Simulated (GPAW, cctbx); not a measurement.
# Spherical atoms fitted to a bonded crystal: MgS

MgS in the cubic space group Fm3̄m, a = 5.227 Å. X-ray intensities were simulated from a PBE density from GPAW (a 450 eV cutoff and 6 × 6 × 6 k-points), with known thermal motion and noise (60,000 counts for the strongest reflection, and 1 % on top), and then refined in cctbx with spherical atoms, as is usual. The goodness of fit tells how far the misfit exceeds the noise, for three ranges of the data; d is the spacing of the reflecting planes.

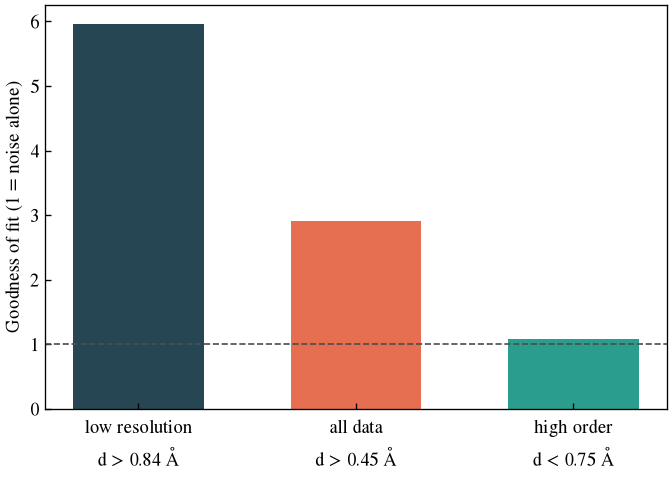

With the low-resolution data alone the goodness of fit is 6.0, with the high-order data 1.1. The shared and shifted outer electrons show at low angles; at high angles the cores do nearly all of the scattering, and they stay spherical. In all three fits the displacement parameters stay within 5 % or three standard uncertainties of the true ones.

Run times and hardware (MgS), on shared hosts:

| program | run | level | atoms | k-mesh | cutoff | hardware | runs | wall time |
| --- | --- | --- | --- | --- | --- | --- | --- | --- |
| GPAW | SCF and density | PBE | 2 | 6×6×6 | 450 eV | 4 MPI ranks of Intel Xeon Platinum 8488C (Sapphire Rapids) | 1 | 4.7 s |
| cctbx | simulated reflections | – | – | – | – | 1 thread of Intel Xeon Platinum 8488C (Sapphire Rapids) | 1 | 0.21 s |
| cctbx | refinement | – | – | – | – | 1 thread of Intel Xeon Platinum 8488C (Sapphire Rapids) | 3 | 0.32 to 0.36 s each |

Each time is that of one step. Some steps read the files of earlier runs, which need not all be listed here.
